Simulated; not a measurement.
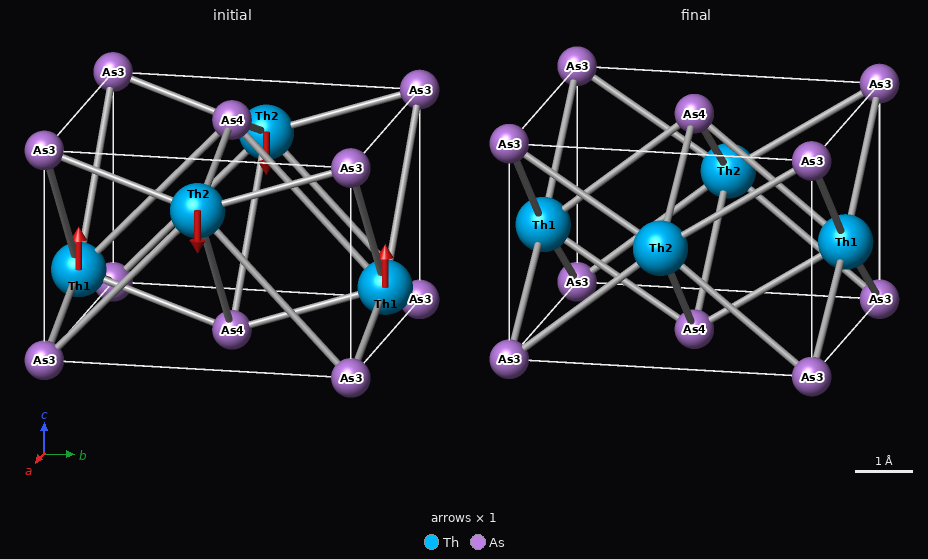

The structure of solid ThAs (built on the PbO type) (coarse preliminary run) before (left) and after (right) a relaxation, at one scale. The red arrows give the displacements (the part carried along by the change of the cell is left out), at their true length.

The picture is a ball-and-stick view of the cell of the calculation, seen slightly off an axis.

Case: volume 29.591 Å^3/atom.

Level of theory: DFT PBE, scalar-relativistic, plane waves, PAW. Set-up: plane-wave cutoff 420 eV; k-point mesh 4 × 4 × 4; occupations gaussian; smearing width 0.05 eV; no spin polarisation; cell relaxed at fixed volume; force threshold 0.04 eV/Å; at most 40 steps.

Q: Summarise the run.

A: The largest moves relative to the cell, 0.79 Å, are those of Th1 and Th2. Th2 goes along −c. As stays in place. The drawn cell changes at constant volume: a = b 5.553 → 5.479 Å (−1.3 %), c 3.838 → 3.943 Å (+2.7 %). Some distances before and after: Th1–As3 4.012 → 3.506 Å, Th1–As3 (another image) 2.932 → 3.254 Å. The space group stays P4/nmm (No. 129). After 6 accepted moves (7 points after the start) the energy has fallen by 125 meV per atom. The largest force component goes from 0.34 to 0.0039 eV/Å. Pressure: −2.51 GPa at the start and −12.28 GPa at the end. At 1 point the geometry stayed and the basis and grid were re-selected for the new cell (energy shift of less than 0.05 meV per atom at most each time). The run took 24 s on 2 threads of Arm Neoverse V2 (shared host), peak memory 0.43 GiB.

Limits of the set-up: the k-point mesh is coarse for a cell with partly filled bands.
